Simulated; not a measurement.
BNH2 (SMILES B[N]): the energy, rung by rung

The species is BNH2 (4 atoms), meant as a triplet with charge 0. As SMILES, `B[N]`. The shape is that of a GFN2-xTB optimisation.

```xyz
4

B    -0.0357    0.0066   -0.0239
N     1.0418   -0.1917    0.6977
H    -1.0569   -0.4740    0.3346
H     0.0509    0.6591   -1.0083
```

Quantity: the energy change with the B1–H4 bond stretched from 1.184 to 1.776 Å, in eV. The values are calculated.

```csv
level,kind,program,value (eV),CPU time (all runs)
UHF/STO-3G,Hartree–Fock,unnamed code,2.81,0.17 s
USVWN5/STO-3G,LDA,unnamed code,2.06,2.4 s
UBLYP/STO-3G,GGA,unnamed code,1.94,5.1 s
U-r2SCAN0/STO-3G,hybrid meta-GGA,unnamed code,2.44,17 s
UBHLYP/STO-3G,global hybrid,unnamed code,2.57,2.3 s
UHSE06/STO-3G,range-separated hybrid,unnamed code,2.36,7.1 s
UB2PLYP/STO-3G,double hybrid,unnamed code,2.41,2.8 s
RPA@PBE/STO-3G,RPA,unnamed code,2.08,6.9 s
UCCSD/STO-3G,coupled cluster or CI,unnamed code,2.15,0.44 s
UCCSDT(Q)/STO-3G,coupled cluster or CI,unnamed code,2.12,2.9 s
```

The first shape isn't each level's own minimum. The values span 1.94 to 2.81 eV. Spin contamination of the reference (⟨S²⟩ at least 0.1 too high) touches UHF/STO-3G, UCCSD/STO-3G, UCCSDT(Q)/STO-3G. All rows use very small basis sets, so none should be taken for the real molecule's value. Times are those of the runs behind each value, whatever else they computed, on shared processors: orders of magnitude only.

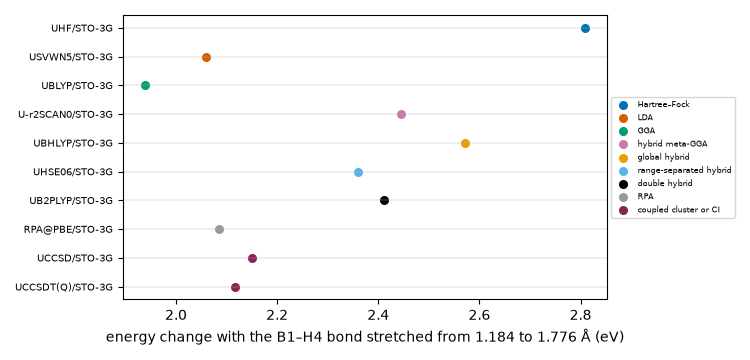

The values of the table, level by level.

Hardware for the timed runs behind this: one thread of Arm Neoverse V1. The hosts were shared with other jobs. The program was a development build.
